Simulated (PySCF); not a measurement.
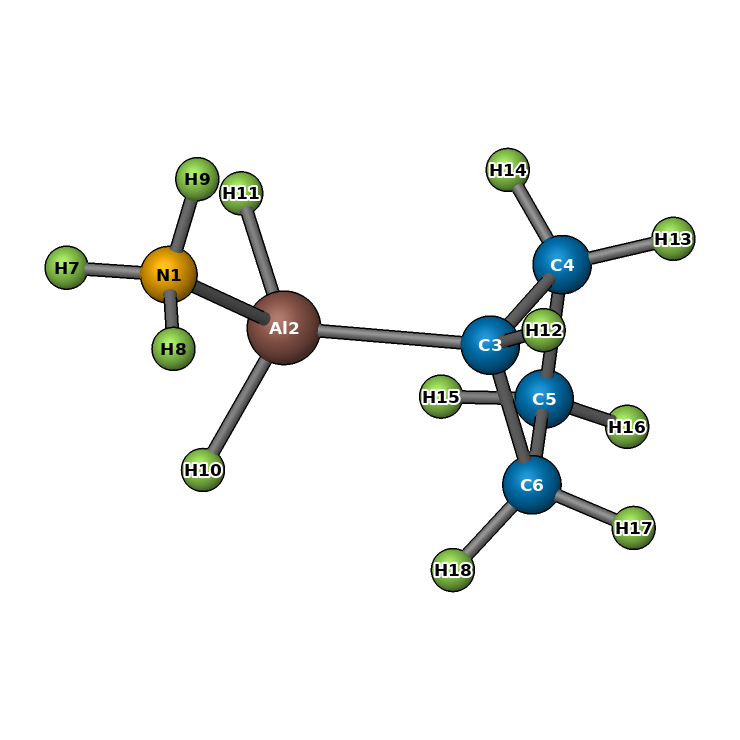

The questions are on ESP-fitted charges. The computed structure is the end point of a GFN2-xTB optimisation. No frequency run is at hand to confirm it as a minimum. Properties computed with PBE0/pcSseg-1, gas phase (PySCF 2.14.0).

List the ESP-fitted charges.

| atom | value (e) |
| --- | --- |
| N1 | −0.84 |
| Al2 | 0.67 |
| C3 | −0.26 |
| C4 | −0.15 |
| C5 | −0.01 |
| C6 | −0.16 |
| H7 | 0.36 |
| H8 | 0.35 |
| H9 | 0.35 |
| H10 | −0.31 |
| H11 | −0.31 |
| H12 | 0.05 |
| H13 | 0.08 |
| H14 | 0.02 |
| H15 | 0.04 |
| H16 | 0.03 |
| H17 | 0.08 |
| H18 | 0.02 |

The geometry is semi-empirical. Around Al such bond lengths and angles can be off by a tenth of an ångström or more and by several degrees, and values that hang on the shape move with them.

Time and hardware: the PBE0/pcSseg-1 NMR shielding run behind this (18 atoms in its input) took 36 s of wall time on one thread (processor not recorded).
